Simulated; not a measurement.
# Simulated STM of Ag(110)-(1x3)-O, hollow site

What would an STM show on Ag(110)-(1x3)-O, hollow site at several biases?

Program: an electronic-structure code. Level of theory: plane-wave DFT, PBEsol, built-in PAW, in the first sound run; inputs show where later runs differ. Results are calculated unless marked as measured.

## 1. The structure

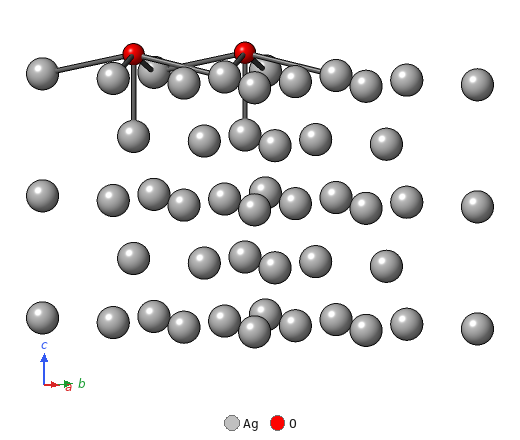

The starting structure, seen from the side, with the c axis up (silver light grey, oxygen red). 1×2×1 cells are drawn. Bonds to atoms that aren't drawn are left out. Some periodic images of atoms are drawn too.

The cell holds 16 atoms: 15 Ag and 1 O. Cell: a = 12.270 Å, b = 2.892 Å, c = 23.284 Å, α = 90.0°, β = 90.0°, γ = 90.0°. Vacuum lies along c.

## 2. Relaxation

The structure is relaxed first, because levels and dipoles at a surface follow the positions of the outer atoms.

File input.yaml:

```yaml
crystal:
  lattice:
    - [12.27, 0.0, 0.0]
    - [0.0, 2.8920667351, 0.0]
    - [0.0, 0.0, 23.2841334701]
  atoms:
    - { symbol: Ag, position: [0.0, 0.0, 0.3650554577] }
    - { symbol: Ag, position: [0.33333333, 0.0, 0.3650554577] }
    - { symbol: Ag, position: [0.66666667, 0.0, 0.3650554577] }
    - { symbol: Ag, position: [0.16666667, 0.5, 0.4271592662] }
    - { symbol: Ag, position: [0.5, 0.5, 0.4271592662] }
    - { symbol: Ag, position: [0.83333333, 0.5, 0.4271592662] }
    - { symbol: Ag, position: [0.0, 0.0, 0.4892630748] }
    - { symbol: Ag, position: [0.33333333, 0.0, 0.4892630748] }
    - { symbol: Ag, position: [0.66666667, 0.0, 0.4892630748] }
    - { symbol: Ag, position: [0.16666667, 0.5, 0.5513668833] }
    - { symbol: Ag, position: [0.5, 0.5, 0.5513668833] }
    - { symbol: Ag, position: [0.83333333, 0.5, 0.5513668833] }
    - { symbol: Ag, position: [0.0, 0.0, 0.6134706919] }
    - { symbol: Ag, position: [0.33333333, 0.0, 0.6134706919] }
    - { symbol: Ag, position: [0.66666667, 0.0, 0.6134706919] }
    - { symbol: O, position: [0.1666666667, 0.5, 0.6349445423] }
kpoints:
  mp_grid: { grid: [3, 10, 1] }
hamiltonian:
  xc: pbesol
scf:
  occupations: { method: fermi_dirac, width: 0.1 }
  convergence: { dr2_threshold: 1.0e-08 }
efield:
  axis: 3
  dipole_correction: true
  ramp_position: 0.97
  ramp_width: 0.06
relax:
  f_tol: 0.015
  max_steps: 90
  constraints: [{ sites: [0, 1, 2, 3, 4, 5] }]
output:
  write_potential: true
  write_density: true
  volumetric_format: npy
```

The run is started by

```sh
$ dft run input.yaml --threads 4 --pin off --max-ram 12288MiB --backend cpu --events-out ev --progress --plain --runs-dir out
```

Numbers of over 12 decimals in the logs are rounded to 6 here.

Output:

```text
Engine: dft, aarch64-unknown-linux-gnu
Pseudopotentials: kind: paw
Pseudopotential: Ag, paw, valence charge 19, recommended cutoff 420 eV (normal), Ag.paw
Pseudopotential: O, paw, valence charge 6, recommended cutoff 420 eV (normal), O.paw
Functional definition: PBEsol
  exchange = pbesol_x
  correlation = pbesol_c
Crystal: 16 atoms, lattice volume = 826.253 Å³
Basis set: ecut = 420 eV, 16097 PW (Γ), exchange–correlation on 180×40×320 points (8 copies of the dense FFT grid, shifted against one another)
Bands: 175, of which v1, the nominal top of the filled ones, is band 146 counted from 1 (145 counted from 0)
Symmetry: 4 space group operations
Space group: Pmm2 (ITA 25), of the structure as read, at distance tolerance 9.4e-5 Å
k-points: 12 of 30
Non-local potential: Ag, projectors of the file, l = 0: 3, l = 1: 2, l = 2: 2, l = 3: 1
Non-local potential: O, projectors of the file, l = 0: 2, l = 1: 2, l = 2: 1
PAW form: soft (Blöchl's): semilocal exchange-correlation on the pseudo side does not see the compensation charge
PAW frozen core: Ag, regenerated for the run's functional, and the local potential with it (the file was generated under x = pbe(κ = 0.804, μ = 0.219515), c = pbe(β = 0.066725))
PAW frozen core: O, regenerated for the run's functional, and the local potential with it (the file was generated under x = pbe(κ = 0.804, μ = 0.219515), c = pbe(β = 0.066725))
PAW one-centre angular grid: Ag, 590 points (default); XC on 64 Gauss nodes
PAW one-centre angular grid: O, 110 points (default); XC on 64 Gauss nodes
Initial density: superposition of atomic densities (neutral atoms: chi_scale 0, normalization atom), corrected by the library's trained network
Initial wavefunctions: pseudopotential atomic-orbital guess
Functional: x = pbesol(κ = 0.804, μ = 0.123457), c = pbesol(β = 0.046)
SCF iter   1: F=—  HF=-113386.554474 eV  |F-HF|=—  |Δ(HF+E_count)|=         —  Δρ=8.00e-3  dr2=8.89e-1  ethr=1.77e-3  p=-0.144 e·Å  D=-3.15e-2 V/Å  ΔV_dip=0.73 eV  dr2_dipole=1.14e-1  V_vac-E_F(+/−)=4.95/4.21 eV  ⟨swp⟩=7.2  Hψ=8470  notcnv=0  defer=116
efield: sawtooth ramp at fractional position 0.9700 (set: `efield.ramp_position`, or a place that a band, a saddle search or an elastic batch's reference lends), width 0.0600; the density the first Hamiltonian is built on has a dipole p = -0.144 e·Å; the dipole correction subtracts the counter field D = -3.15e-2 V/Å, which shifts the + side's vacuum level by +0.73 eV against the − side's; the planar-averaged density in the ramp window peaks in size at 5.9e-6 e/Å³
preconditioner: auto → LDOS  [metal: Δε(μ)=0.100 eV  Ē_g=8.815 eV  σ=0.100 eV  W_gap=0.23  n_scr=142 (ndim 8)  ℏωp=16.9 eV  f_vac=0.626  D(μ)=6.61/eV (n_scr^D=36)  β→1.0]
SCF iter   2: F=—  HF=-113386.575541 eV  |F-HF|=—  |Δ(HF+E_count)|=   2.11e-2  Δρ=7.42e-3  dr2=3.58e-1  ethr=3.05e-4  p=-0.129 e·Å  D=-2.82e-2 V/Å  ΔV_dip=0.66 eV  dr2_dipole=7.09e-4  V_vac-E_F(+/−)=5.06/4.40 eV  ⟨swp⟩=2.8  Hψ=4049  notcnv=0  defer=179
SCF iter   3: F=—  HF=-113386.480852 eV  |F-HF|=—  |Δ(HF+E_count)|=   9.47e-2  Δρ=1.48e-3  dr2=2.21e-2  ethr=1.23e-4  p=-0.129 e·Å  D=-2.83e-2 V/Å  ΔV_dip=0.66 eV  dr2_dipole=2.14e-3  V_vac-E_F(+/−)=5.02/4.36 eV  ⟨swp⟩=2.0  Hψ=3097  notcnv=0  defer=179
SCF iter   4: F=—  HF=-113386.484656 eV  |F-HF|=—  |Δ(HF+E_count)|=   3.80e-3  Δρ=4.96e-4  dr2=2.48e-3  ethr=7.61e-6  p=-0.126 e·Å  D=-2.75e-2 V/Å  ΔV_dip=0.64 eV  dr2_dipole=1.35e-4  V_vac-E_F(+/−)=5.01/4.37 eV  ⟨swp⟩=2.0  Hψ=2994  notcnv=0  defer=179
SCF iter   5: F=—  HF=-113386.485502 eV  |F-HF|=—  |Δ(HF+E_count)|=   8.46e-4  Δρ=1.33e-4  dr2=1.23e-4  ethr=8.53e-7  p=-0.126 e·Å  D=-2.75e-2 V/Å  ΔV_dip=0.64 eV  dr2_dipole=1.29e-6  V_vac-E_F(+/−)=5.01/4.37 eV  ⟨swp⟩=2.1  Hψ=3351  notcnv=0  defer=179
SCF iter   6: F=—  HF=-113386.485916 eV  |F-HF|=—  |Δ(HF+E_count)|=   4.15e-4  Δρ=3.72e-5  dr2=1.44e-5  ethr=4.24e-8  p=-0.125 e·Å  D=-2.75e-2 V/Å  ΔV_dip=0.64 eV  dr2_dipole=7.80e-7  V_vac-E_F(+/−)=5.01/4.37 eV  ⟨swp⟩=2.6  Hψ=3028  notcnv=0  defer=179
SCF iter   7: F=—  HF=-113386.486067 eV  |F-HF|=—  |Δ(HF+E_count)|=   1.50e-4  Δρ=1.34e-5  dr2=1.65e-6  ethr=4.93e-9  p=-0.125 e·Å  D=-2.75e-2 V/Å  ΔV_dip=0.64 eV  dr2_dipole=6.85e-8  V_vac-E_F(+/−)=5.01/4.37 eV  ⟨swp⟩=2.2  Hψ=3180  notcnv=0  defer=171
SCF iter   8: F=—  HF=-113386.486069 eV  |F-HF|=—  |Δ(HF+E_count)|=   2.78e-6  Δρ=4.78e-6  dr2=2.51e-7  ethr=5.66e-10  p=-0.125 e·Å  D=-2.75e-2 V/Å  ΔV_dip=0.64 eV  dr2_dipole=8.14e-9  V_vac-E_F(+/−)=5.01/4.37 eV  ⟨swp⟩=2.1  Hψ=2941  notcnv=0  defer=171
SCF iter   9: F=—  HF=-113386.486070 eV  |F-HF|=—  |Δ(HF+E_count)|=   1.17e-6  Δρ=1.49e-6  dr2=2.26e-8  ethr=8.61e-11  p=-0.125 e·Å  D=-2.75e-2 V/Å  ΔV_dip=0.64 eV  dr2_dipole=5.28e-10  V_vac-E_F(+/−)=5.01/4.37 eV  ⟨swp⟩=2.0  Hψ=2967  notcnv=0  defer=171
SCF iter  10: F=-113386.486071 eV  HF=-113386.486071 eV  |F-HF|=4.31e-8  |Δ(HF+E_count)|=   7.91e-8  Δρ=3.54e-7  dr2=1.04e-9  ethr=3.44e-12  p=-0.125 e·Å  D=-2.75e-2 V/Å  ΔV_dip=0.64 eV  dr2_dipole=5.72e-12  V_vac-E_F(+/−)=5.01/4.37 eV  ⟨swp⟩=8.2  Hψ=12219  notcnv=0
SCF 1 converged in 10 iterations: F = -113386.486071 eV  dr2 = 1.04e-9
  greatest PAW one-centre occupation: 1.001 electrons in one spin orbital (limit 2), on the Ag atom at site 9 (counted from 0), in its partial waves of l = 0
relax step   1: F+E_penalty+E_count = -113386.48607057 eV  Δ(F+E_penalty+E_count) = +0.000e0 eV  max|allowed force component| = 2.333e0 eV/Å  Δτ_max = 0.0000 Å  (10 SCF iters, accepted)
Initial density: handed on by an earlier stage of this run
Initial wavefunctions: those handed on with the density
iter 1 solved again at ethr=1.24e-4 eV; its pass at ethr=3.10e-3 eV (dr2=3.62e-1 eV) is discarded
SCF iter   1: F=—  HF=-113386.912735 eV  |F-HF|=—  |Δ(HF+E_count)|=         —  Δρ=6.29e-3  dr2=3.72e-1  ethr=1.24e-4  p=-0.125 e·Å  D=-2.75e-2 V/Å  ΔV_dip=0.64 eV  dr2_dipole=1.59e-2  V_vac-E_F(+/−)=5.02/4.38 eV  ⟨swp⟩=1.8  Hψ=7923  notcnv=0  defer=186
efield: sawtooth ramp at fractional position 0.9700 (set: `efield.ramp_position`, or a place that a band, a saddle search or an elastic batch's reference lends), width 0.0600; the density the first Hamiltonian is built on has a dipole p = -0.125 e·Å; the dipole correction subtracts the counter field D = -2.75e-2 V/Å, which shifts the + side's vacuum level by +0.64 eV against the − side's; the planar-averaged density in the ramp window peaks in size at 4.1e-7 e/Å³
preconditioner: auto → LDOS  [metal: Δε(μ)=0.030 eV  Ē_g=8.963 eV  σ=0.100 eV  W_gap=0.07  n_scr=142 (ndim 8)  ℏωp=16.9 eV  f_vac=0.630  D(μ)=6.06/eV (n_scr^D=28)  β→1.0]
[...]
relax step   4: F+E_penalty+E_count = -113386.99263684 eV  Δ(F+E_penalty+E_count) = -6.657e-3 eV  max|allowed force component| = 1.963e-1 eV/Å  Δτ_max = 0.0648 Å  (8 SCF iters, accepted)
SCF iter   1: F=—  HF=-113386.997243 eV  |F-HF|=—  |Δ(HF+E_count)|=         —  Δρ=8.41e-4  dr2=3.82e-3  ethr=9.62e-6  p=-0.140 e·Å  D=-3.07e-2 V/Å  ΔV_dip=0.71 eV  dr2_dipole=2.56e-5  V_vac-E_F(+/−)=5.08/4.36 eV  ⟨swp⟩=3.0  Hψ=3729  notcnv=0  defer=199
efield: sawtooth ramp at fractional position 0.9700 (set: `efield.ramp_position`, or a place that a band, a saddle search or an elastic batch's reference lends), width 0.0600; the density the first Hamiltonian is built on has a dipole p = -0.140 e·Å; the dipole correction subtracts the counter field D = -3.07e-2 V/Å, which shifts the + side's vacuum level by +0.71 eV against the − side's; the planar-averaged density in the ramp window peaks in size at 3.7e-7 e/Å³
preconditioner: auto → LDOS  [metal: Δε(μ)=0.009 eV  Ē_g=8.945 eV  σ=0.100 eV  W_gap=0.02  n_scr=142 (ndim 8)  ℏωp=16.9 eV  f_vac=0.629  D(μ)=6.34/eV (n_scr^D=32)  β→1.0]
SCF iter   2: F=—  HF=-113386.996188 eV  |F-HF|=—  |Δ(HF+E_count)|=   1.06e-3  Δρ=2.74e-4  dr2=5.95e-4  ethr=1.31e-6  p=-0.131 e·Å  D=-2.88e-2 V/Å  ΔV_dip=0.67 eV  dr2_dipole=1.88e-5  V_vac-E_F(+/−)=5.03/4.36 eV  ⟨swp⟩=2.8  Hψ=3495  notcnv=0  defer=199
SCF iter   3: F=—  HF=-113386.996321 eV  |F-HF|=—  |Δ(HF+E_count)|=   1.34e-4  Δρ=1.37e-4  dr2=1.41e-4  ethr=2.04e-7  p=-0.134 e·Å  D=-2.94e-2 V/Å  ΔV_dip=0.68 eV  dr2_dipole=2.01e-7  V_vac-E_F(+/−)=5.05/4.36 eV  ⟨swp⟩=2.4  Hψ=3520  notcnv=0  defer=199
SCF iter   4: F=—  HF=-113386.996321 eV  |F-HF|=—  |Δ(HF+E_count)|=   2.25e-7  Δρ=4.33e-5  dr2=1.49e-5  ethr=4.84e-8  p=-0.133 e·Å  D=-2.92e-2 V/Å  ΔV_dip=0.68 eV  dr2_dipole=1.82e-8  V_vac-E_F(+/−)=5.04/4.36 eV  ⟨swp⟩=2.0  Hψ=3009  notcnv=0  defer=199
SCF iter   5: F=—  HF=-113386.996465 eV  |F-HF|=—  |Δ(HF+E_count)|=   1.43e-4  Δρ=1.74e-5  dr2=2.50e-6  ethr=5.12e-9  p=-0.133 e·Å  D=-2.92e-2 V/Å  ΔV_dip=0.68 eV  dr2_dipole=8.06e-10  V_vac-E_F(+/−)=5.04/4.36 eV  ⟨swp⟩=2.0  Hψ=3027  notcnv=0  defer=199
SCF iter   6: F=—  HF=-113386.996467 eV  |F-HF|=—  |Δ(HF+E_count)|=   2.10e-6  Δρ=4.39e-6  dr2=1.30e-7  ethr=8.59e-10  p=-0.133 e·Å  D=-2.92e-2 V/Å  ΔV_dip=0.68 eV  dr2_dipole=6.00e-10  V_vac-E_F(+/−)=5.04/4.36 eV  ⟨swp⟩=2.0  Hψ=3145  notcnv=0  defer=199
SCF iter   7: F=—  HF=-113386.996467 eV  |F-HF|=—  |Δ(HF+E_count)|=   4.25e-7  Δρ=1.31e-6  dr2=1.24e-8  ethr=4.47e-11  p=-0.133 e·Å  D=-2.92e-2 V/Å  ΔV_dip=0.68 eV  dr2_dipole=1.54e-10  V_vac-E_F(+/−)=5.04/4.36 eV  ⟨swp⟩=2.5  Hψ=3388  notcnv=0  defer=199
SCF iter   8: F=-113386.996467 eV  HF=-113386.996467 eV  |F-HF|=1.22e-8  |Δ(HF+E_count)|=   9.27e-8  Δρ=3.49e-7  dr2=1.04e-9  ethr=3.44e-12  p=-0.133 e·Å  D=-2.92e-2 V/Å  ΔV_dip=0.68 eV  dr2_dipole=2.82e-11  V_vac-E_F(+/−)=5.04/4.36 eV  ⟨swp⟩=8.2  Hψ=12168  notcnv=0
SCF 5 converged in 8 iterations: F = -113386.996467 eV  dr2 = 1.04e-9
relax step   5: F+E_penalty+E_count = -113386.99646733 eV  Δ(F+E_penalty+E_count) = -3.830e-3 eV  max|allowed force component| = 9.906e-3 eV/Å  Δτ_max = 0.0238 Å  (8 SCF iters, accepted)
NSCF: frozen V_eff on 12 k-points
the band table was solved once a step of the walk had ended and its energy, with any forces and stress, was formed, with the checks that follow a solve (10412 applications of the Hamiltonian). They found nothing against the state; the energy, forces and stress were not computed again (output.eigenvalues in the input reference)
WARN: The output density's exchange-correlation potential varies sharply where the density is thin. Do not read a vacuum level from v_tot or v_xc, or from such a field of the output density. On a cell that repeats whose density bears no net charge and no dipole along the vacuum's axis use v_es (v_loc + v_h of the components); under efield.dipole_correction with no amplitude use v_es + v_field, which holds any externa [...]
SCF converged after 8 iterations
Free energy (F): -113386.996467 eV
Harris-Foulkes:  -113386.996467 eV  (|F-HF|=1.22e-8)
Internal energy: -113386.796845 eV  (E = F + TS)
E sigma→0 (E₀):  -113386.896656 eV
Entropy (-TS):   -0.199622 eV (-12.476 meV/atom)
Fermi energy:    2.146812 eV
Dipole field:    D = -0.029195 V/Å  (p = -0.133307 e·Å, saw-weighted, corrected)
Work function:   Φ+ = 5.0420 eV   Φ− = 4.3623 eV
Levels:          The Fermi level and band energies are counted from a zero that moves with the ramp; work functions are not
--- Per-component energies (eV) ---
  E_band       = -7781.339734
  E_kinetic    = 8075.467177
  E_local      = -432467.250947  (includes V_loc(G=0)·N_el)
  E_nonlocal   = 1295.341214
  E_hartree    = 212561.863476
  E_xc         = -2815.224296
  E_vxc        = -3591.440581  (∫ρ·V_xc dr)
  E_paw        = -57677.440090  (= ΣΔE_a)
  E_vpaw       = -6215.555858  (= ΣTr[D̂ρ^β])
  E_aug_tail   = 0.006778  (compensation charges beyond the density's cutoff)
  E_efield     = 0.001946  (sawtooth field / dipole correction)
  E_vefield    = -1.638257  (∫n·V_field dr)
  E_ewald      = 157635.561524
  E_core_change = 4.876374  (= ΣΔE_core)
  E_smearing   = -0.199622  (= −TS)
  E_closure    = 0.000000  (closes the sum)
  Σ components = -113386.996467   (vs F -113386.996467, Δ=0.00e0)
--- Forces (eV/Å), atoms counted from 1 ---
  atom   1  Ag     0.00073851     0.00000000     0.36168176
  atom   2  Ag    -0.00073851     0.00000000     0.36168176
  atom   3  Ag     0.00000000     0.00000000     0.46141005
  atom   4  Ag     0.00000000     0.00000000    -0.70071116
  atom   5  Ag     0.13425459     0.00000000    -0.23781382
  atom   6  Ag    -0.13425459     0.00000000    -0.23781382
  atom   7  Ag    -0.00732641     0.00000000    -0.00252027
  atom   8  Ag     0.00732641     0.00000000    -0.00252027
  atom   9  Ag     0.00000000     0.00000000     0.00094611
  atom  10  Ag     0.00000000     0.00000000    -0.00990641
  atom  11  Ag    -0.00033559     0.00000000    -0.00323504
  atom  12  Ag     0.00033559     0.00000000    -0.00323504
  atom  13  Ag    -0.00224102     0.00000000     0.00231822
  atom  14  Ag     0.00224102     0.00000000     0.00231822
  atom  15  Ag     0.00000000     0.00000000    -0.00122339
  atom  16  O      0.00000000     0.00000000     0.00860958
  max |Σ_I F_I| component: 1.35e-5 eV/Å
--- Band table (eV; the first three rows and the last of 12) ---
  k-point 0: bands = [... 142 lower, -0.1322, 0.8782, 0.9473, 1.0374, 1.3046, 1.7205, 2.1648, 2.1712, ... 25 higher]
  k-point 1: bands = [... 142 lower, 0.3140, 1.0568, 1.2047, 1.2678, 1.6485, 1.8461, 2.0604, 2.4758, ... 25 higher]
  k-point 2: bands = [... 142 lower, 1.0415, 1.2244, 1.3522, 1.8461, 2.0660, 2.4199, 2.8364, 3.1875, ... 25 higher]
  k-point 11: bands = [... 142 lower, 2.3586, 2.9468, 2.9942, 3.2176, 3.6307, 3.8059, 4.0992, 4.7603, ... 25 higher]
--- Relaxed structure (5 steps of the walk, 5 accepted, 0 SCFs on fresh bases) ---
  F+E_penalty+E_count = -113386.99646733 eV   max|allowed force component| = 9.906e-3 eV/Å
  atoms:
    - { symbol: Ag, position: [1.666666665789407e-9, 0.0, 0.3650554577] }
    - { symbol: Ag, position: [0.333333, 0.0, 0.3650554577] }
    - { symbol: Ag, position: [0.666667, 0.0, 0.3650554577] }
    - { symbol: Ag, position: [0.166667, 0.5, 0.4271592662] }
    - { symbol: Ag, position: [0.500000, 0.5, 0.4271592662] }
    - { symbol: Ag, position: [0.833333, 0.5, 0.4271592662] }
    - { symbol: Ag, position: [-0.00492494, 0.0, 0.488046] }
    - { symbol: Ag, position: [0.338258, 0.0, 0.488046] }
    - { symbol: Ag, position: [0.666667, 0.0, 0.488456] }
    - { symbol: Ag, position: [0.166667, 0.5, 0.540571] }
    - { symbol: Ag, position: [0.488955, 0.5, 0.558093] }
    - { symbol: Ag, position: [0.844378, 0.5, 0.558093] }
    - { symbol: Ag, position: [0.022191, 0.0, 0.613591] }
    - { symbol: Ag, position: [0.311142, 0.0, 0.613591] }
    - { symbol: Ag, position: [0.666667, 0.0, 0.605322] }
    - { symbol: O, position: [0.166667, 0.5, 0.634268] }
```

Run time: 5.2 min. Hardware: 4 threads of Arm Neoverse V1, shared host; peak memory 3.2 GiB.

This run has no spin polarisation although its electron count is odd.

Relaxation path:

| step | energy less that of the first step (eV) | largest force component (eV/Å) |
| --- | --- | --- |
| 1 | 0.0000 | 2.3329 |
| 2 | -0.3613 | 1.1173 |
| 3 | -0.4999 | 0.2678 |
| 4 | -0.5066 | 0.1963 |
| 5 | -0.5104 | 0.0099 |

Forces are held to the 4 operations that the run works with; a distortion that breaks them can't arise in this run.

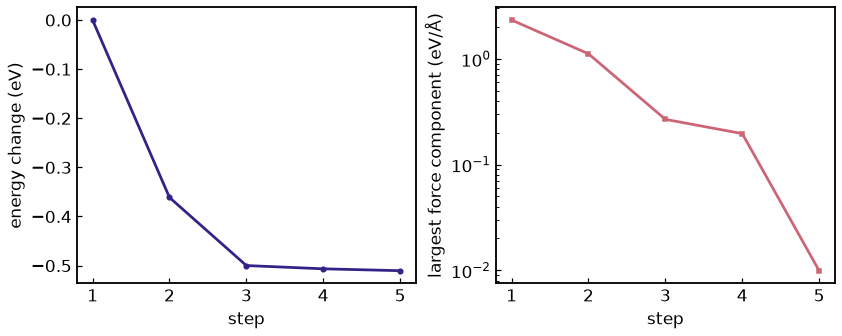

Energy and largest force along the relaxation.

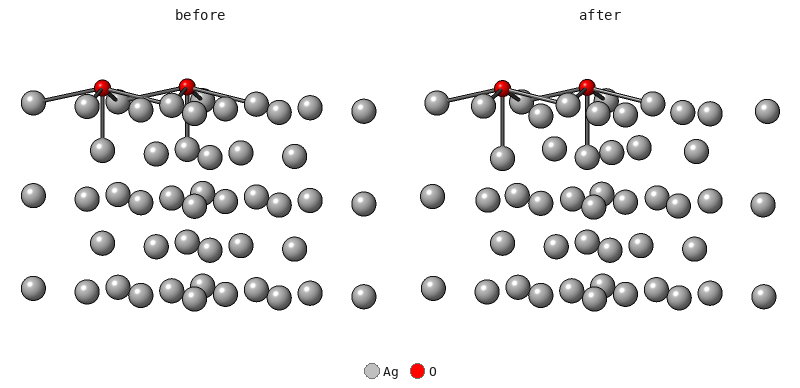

The structure before and after the relaxation, drawn at the same scale. Bonds to atoms that aren't drawn are left out.

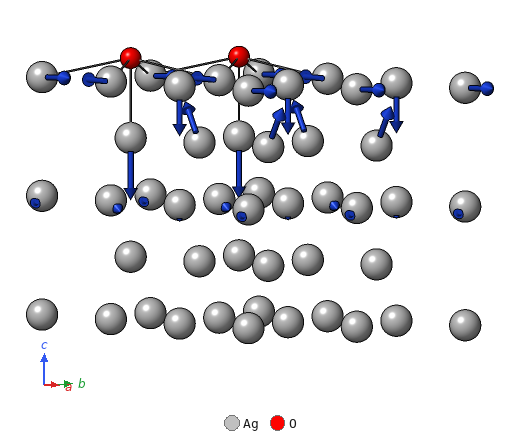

Displacements in the relaxation, exaggerated; the longest in the cell stands for 0.27 Å. Bonds to atoms that aren't drawn are left out. 1×2×1 cells are drawn. Some periodic images of atoms are drawn too.

The atoms that moved most (Å):

| atom | dx | dy | dz | length |
| --- | --- | --- | --- | --- |
| Ag13 | 0.272 | 0.000 | 0.003 | 0.272 |
| Ag14 | -0.272 | 0.000 | 0.003 | 0.272 |
| Ag10 | 0.000 | 0.000 | -0.251 | 0.251 |
| Ag12 | 0.136 | 0.000 | 0.157 | 0.207 |
| Ag11 | -0.136 | 0.000 | 0.157 | 0.207 |
| Ag15 | 0.000 | 0.000 | -0.190 | 0.190 |
| Ag8 | 0.060 | 0.000 | -0.028 | 0.067 |
| Ag7 | -0.060 | 0.000 | -0.028 | 0.067 |

The relaxed structure:

```cif
data_structure
_symmetry_space_group_name_H-M 'P 1'
_symmetry_Int_Tables_number 1
_cell_length_a 12.2700
_cell_length_b 2.8921
_cell_length_c 23.2841
_cell_angle_alpha 90.000
_cell_angle_beta 90.000
_cell_angle_gamma 90.000
_cell_volume 826.25
loop_
_atom_site_label
_atom_site_type_symbol
_atom_site_fract_x
_atom_site_fract_y
_atom_site_fract_z
_atom_site_occupancy
Ag1 Ag 0.00000 0.00000 0.36506 1
Ag2 Ag 0.33333 0.00000 0.36506 1
Ag3 Ag 0.66667 0.00000 0.36506 1
Ag4 Ag 0.16667 0.50000 0.42716 1
Ag5 Ag 0.50000 0.50000 0.42716 1
Ag6 Ag 0.83333 0.50000 0.42716 1
Ag7 Ag 0.99508 0.00000 0.48805 1
Ag8 Ag 0.33826 0.00000 0.48805 1
Ag9 Ag 0.66667 0.00000 0.48846 1
Ag10 Ag 0.16667 0.50000 0.54057 1
Ag11 Ag 0.48896 0.50000 0.55809 1
Ag12 Ag 0.84438 0.50000 0.55809 1
Ag13 Ag 0.02219 0.00000 0.61359 1
Ag14 Ag 0.31114 0.00000 0.61359 1
Ag15 Ag 0.66667 0.00000 0.60532 1
O16 O 0.16667 0.50000 0.63427 1
```

Numbers from this step:

```
energy at zero smearing        : -113386.8967 eV
work function, upper face      : 5.042 eV
work function, lower face      : 4.362 eV
dipole along the normal        : -0.1333 e·Å
step between the vacuum levels : 0.6797 eV
```

The relaxation took 5 steps and lowered the energy by 0.51 eV; the largest force on the free atoms ends at 0.0099 eV/Å.

The work function of the upper face is 5.04 eV.

(Continued in part 2 of 3.)

[Logs are printed without paths, hosts, clocks, repeated set-up lines and the standing remarks that a program may print on its own settings, such as how far it seeks lower states.]

[Hosts, paths, dates, database ids (printed as entryN), source tags and the programs' standing remarks are cut or masked in the printed files.]
